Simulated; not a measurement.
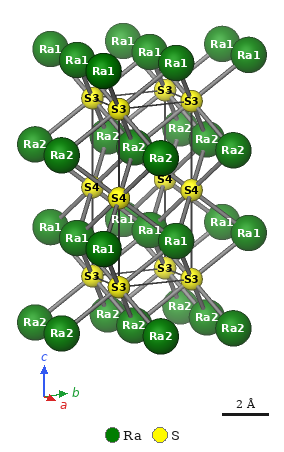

Crystalline RaS (built on the antiNiAs type) (coarse preliminary run), before the relaxation. A ball-and-stick model of the cell of the calculation, seen slightly off an axis.

Case: volume 34.003 Å^3/atom.

Level of theory: DFT PBEsol, scalar-relativistic, plane waves, PAW.

The input:
```yaml
crystal:
  lattice:
    - [4.4801490519, 0.0, 0.0]
    - [-2.2400745259, 3.8799228917, 0.0]
    - [0.0, 0.0, 7.8244859584]
  atoms:
    - { symbol: Ra, position: [0.3333333333, 0.6666666667, 0.25] }
    - { symbol: Ra, position: [0.6666666667, 0.3333333333, 0.75] }
    - { symbol: S, position: [0.0, 0.0, 0.0] }
    - { symbol: S, position: [0.0, 0.0, 0.5] }
basis:
  ecutwfc: 600
  ecutrho_ratio: 5
kpoints:
  mp_grid: { grid: [4, 4, 4] }
hamiltonian:
  xc: pbesol
scf:
  occupations: { method: gaussian, width: 0.05 }
output:
  forces: true
  stress: true
  eigenvalues: true
relax:
  f_tol: 0.01
  max_steps: 40
  cell: { stress_tol: 0.1, fix: [volume] }
```

Predict the outcome.

The energy falls by 0.1 meV per atom in 1 accepted move (2 points after the start). All forces vanish by symmetry, so only the cell relaxes. The pressure goes from 0.00 to −0.03 GPa. At 1 point the geometry stayed and the basis and grid were re-selected for the new cell (energy shift of less than 0.05 meV per atom at most each time). No atom moves by more than 0.005 Å relative to the cell. The drawn cell changes at constant volume: a = b 4.480 → 4.469 Å (−0.2 %), c 7.824 → 7.862 Å (+0.5 %). The space group stays P6_3/mmc (No. 194). The run took about 40 core-seconds on a shared host.

The structure at the end:

```
CELL_PARAMETERS angstrom
4.46949 0.00000 0.00000
-2.23475 3.87069 0.00000
0.00000 0.00000 7.86184
ATOMIC_POSITIONS crystal
Ra 0.33333 0.66667 0.25000
Ra 0.66667 0.33333 0.75000
S 0.00000 0.00000 0.00000
S 0.00000 0.00000 0.50000
```
